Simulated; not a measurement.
**Run report: Li, atomic calculation**

System: atomic lithium (Li) in the configuration [He] 2s1 (high spin).
Method: non-relativistic Kohn-Sham, PBE, spin-polarised, spherical densities, point nucleus (the in-house radial solver).

## The input
```
Z 3
configuration [He] 2s1
relativity non-relativistic
functional pbe,pbe
spin polarised
nucleus point
```

Energies in input and log are in hartree, lengths in bohr.

Hardware: 1 CPU thread, shared host.

## Output
```
1s      1   1.0000          -1.90129342
2s      1   1.0000          -0.11861924
1s      2   1.0000          -1.89298193
2s      2   0.0000          -0.00373716
Etot -7.462180386732936
Ekin 7.41580136406783
Encl -17.126957173908163
Eh 4.051286351251839
Exc -1.8023109281444425
err 3.2840229181005346e-10
it 17
```

## Orbitals

| orbital | occupation | energy (eV) | ⟨r⟩ (bohr) | outer maximum (bohr) |
| --- | --- | --- | --- | --- |
| 1s up | 1 | −51.737 | 0.5819 | 0.361 |
| 1s down | 1 | −51.511 | 0.5816 | 0.361 |
| 2s up | 1 | −3.228 | 3.790 | 3.07 |

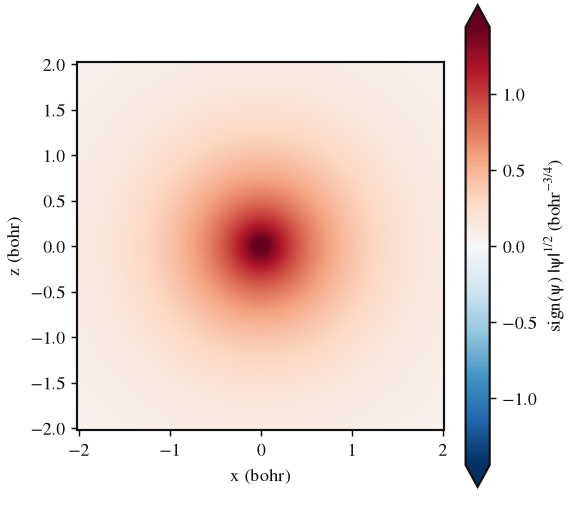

*The 1s orbital of down spin. In the xz plane through the nucleus, the colour gives the signed square root of ψ. The radial function comes from the spherical calculation and is multiplied by a real spherical harmonic; the overall sign is chosen so that the largest lobe of P(r) is positive.*

It has no angular node and no radial node. The maximum of P² lies at 0.361 bohr, ⟨r⟩ = 0.582 bohr, 90 % of the charge lies within 1.06 bohr, and the eigenvalue is −51.5 eV, with 1 electron in the shell for this spin.

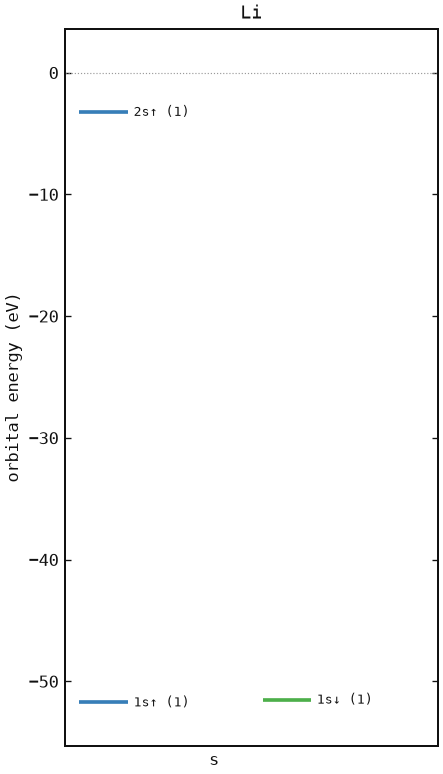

*The outer levels are drawn by angular momentum (occupations in brackets, up spins at the left of each column and down spins at the right).*

The highest occupied level is 2s up at −3.23 eV. From the top down the occupied levels run 2s up (−3.23 eV), 1s down (−51.5 eV), 1s up (−51.7 eV). The largest exchange splitting (down less up) among the shells drawn in both spins is that of 1s, 0.226 eV.

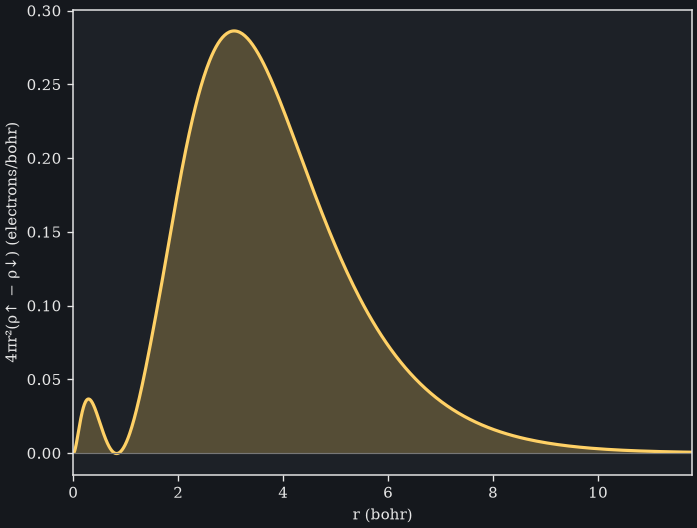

*The radial spin density.*

The curve integrates to 1 unpaired electron, held by 2s (+1). Its largest value, 0.286 electrons/bohr, lies near r = 3.1 bohr. Regions of the opposite sign are negligible. At the nucleus the spin density is 0.222 bohr⁻³.

## Results in brief

| quantity | value |
| --- | --- |
| outcome | converged |
| total energy | −7.462180 hartree |
| kinetic energy | 7.415801 hartree |
| electron–nucleus energy | −17.126957 hartree |
| Hartree energy | 4.051286 hartree |
| exchange–correlation energy | −1.802311 hartree |
| radius at density 0.001 e/bohr³ | 4.16 bohr |
| SCF iterations | 17 |

Time and hardware: the run behind this needed 0.15 s on one thread (processor not recorded).
